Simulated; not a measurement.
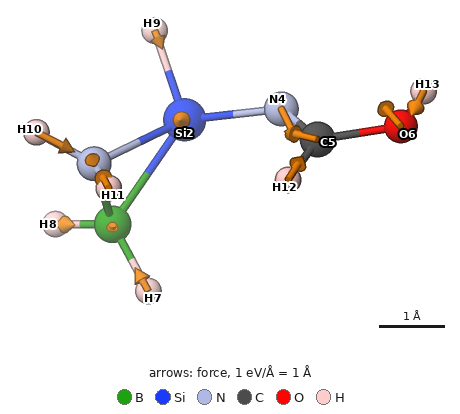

Starting geometry of CH₇BN₂OSi with the computed forces as orange arrows. Style: ball-and-stick. Shown at a tilt.

The start comes from PBE-D4/def2-SVP.

Theory: RKS PBE0-D4/def2-TZVP. Set-up: force threshold 0.005 eV/Å; at most 150 steps.

What follows when this structure is relaxed?

It isn't relaxed: the largest force vector, on an N atom, is 0.96 eV/Å. The final displacements follow the starting forces only in part (cosine between the two patterns 0.33). The atom that moves furthest after the best rigid fit is an H atom (0.14 Å). Largest moves by element: H 0.14 Å, O 0.07 Å, C 0.06 Å, N 0.06 Å, B 0.04 Å, Si 0.04 Å. Near-neighbour distances that change, for instance: N–Si 1.945 → 1.878 Å, B–Si 1.986 → 1.953 Å, C–H 1.115 → 1.095 Å, N–Si 1.729 → 1.709 Å. Bond angles that change, for instance: Si–N–C 137.8° → 134.8°, Si–B–H 117.1° → 119.5°. After 12 accepted moves (13 points after the start) the energy has fallen by 8.59 kJ/mol. The largest force component goes from 0.87 to 0.0043 eV/Å. The line search rejected the trial step at point 4 of the run, counted from 0. The run took 75 s on 4 threads of Arm Neoverse V1 (shared host).
